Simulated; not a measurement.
# W(NMe)2(OH)2 (C2H8N2O2W): trial inputs and their diagnosis

1 input was typed for W(NMe)2(OH)2 (C2H8N2O2W). Each is run as it stands; the log then has to tell whether the result can be used.

Method: the settings change from run to run; program: unnamed code, Gaussian basis.

2 further runs of the same task are left out: 2 set aside as unsound or not needed.

## 1. The relaxed structure

The structure was relaxed beforehand with r2SCAN-D4/def2-SVP. W takes a core potential in def2 sets; no spin-orbit term is included.

15 atoms, charge 0, spin multiplicity 1.

Atoms are counted from 1 here; the program's logs count them from 0.

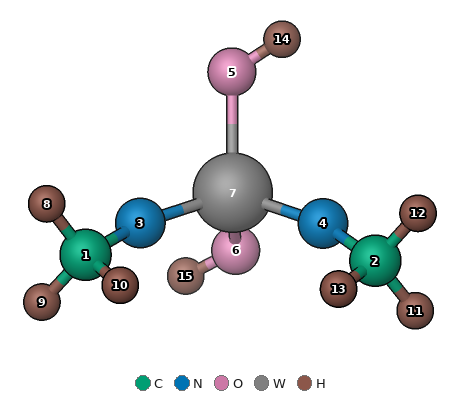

The structure; carbon teal, nitrogen blue, oxygen pink, tungsten grey, hydrogen brown; atoms are numbered from 1 in the order of the file.

Coordinates:

```xyz
15
C2H8N2O2W
C    -0.4873    0.0333    2.4736
C     2.1659    0.0878   -1.2879
N    -0.9220   -0.0549    1.1237
N     0.7464    0.0387   -1.2490
O    -1.8673    1.4895   -1.2304
O    -1.6311   -1.7417   -1.2407
W    -0.9062   -0.0663   -0.6403
H    -0.9023    0.9325    2.9649
H    -0.8287   -0.8437    3.0534
H     0.6143    0.0805    2.5580
H     2.5789   -0.8015   -1.7993
H     2.5122    0.9772   -1.8461
H     2.6126    0.1338   -0.2769
H    -1.5371    2.0385   -1.9528
H    -2.1485   -2.3038   -0.6502
```

## 2. Try 1

The input, in.yaml:

```yaml
crystal:
  periodic: [false, false, false]
  atoms:
    - {symbol: C, position_ang: [-0.487308, 0.033278, 2.473624]}
    - {symbol: C, position_ang: [2.165867, 0.087793, -1.287903]}
    - {symbol: N, position_ang: [-0.921955, -0.054878, 1.123748]}
    - {symbol: N, position_ang: [0.746450, 0.038686, -1.248962]}
    - {symbol: O, position_ang: [-1.867341, 1.489514, -1.230443]}
    - {symbol: O, position_ang: [-1.631078, -1.741681, -1.240726]}
    - {symbol: W, position_ang: [-0.906160, -0.066266, -0.640313]}
    - {symbol: H, position_ang: [-0.902262, 0.932487, 2.964905]}
    - {symbol: H, position_ang: [-0.828666, -0.843710, 3.053417]}
    - {symbol: h, position_ang: [0.614337, 0.080492, 2.558024]}
    - {symbol: H, position_ang: [2.578901, -0.801517, -1.799274]}
    - {symbol: H, position_ang: [2.512199, 0.977247, -1.846135]}
    - {symbol: H, position_ang: [2.612607, 0.133823, -0.276879]}
    - {symbol: H, position_ang: [-1.537052, 2.038544, -1.952830]}
    - {symbol: H, position_ang: [-2.148518, -2.303803, -0.650242]}
basis:
  gaussian: {orbitals: def2-TZVP}
hamiltonian: {xc: {name: LC-wPBE}}
scf: {lower_state_search: off}
```

Started as:

```
> dft run in.yaml --threads 4 --pin off --events-out ev --progress --plain --max-ram 4787MiB
```

What it wrote:

```text
Error: YAML parse error: error: line 13 column 16: `h` is not an element symbol (H … Og, case-exact)
  --> <input>:13:16
   |
11 |     - {symbol: H, position_ang: [-0.902262, 0.932487, 2.964905]}
12 |     - {symbol: H, position_ang: [-0.828666, -0.843710, 3.053417]}
13 |     - {symbol: h, position_ang: [0.614337, 0.080492, 2.558024]}
   |                ^ `h` is not an element symbol (H … Og, case-exact)
14 |     - {symbol: H, position_ang: [2.578901, -0.801517, -1.799274]}
15 |     - {symbol: H, position_ang: [2.512199, 0.977247, -1.846135]}
   |
```

Wall time 0.05 s (4 threads of Arm Neoverse V1, shared host).

What is wrong: Refused before any calculation. An element symbol is wrong. Cure: correct the symbol.

## 3. How the tries ended

```
try              level    ended                       cause    time
  1  LC-wPBE/def2-TZVP  refused  an element symbol is wrong  0.05 s
```

In words: 1 refused. A refusal costs next to no computing time.
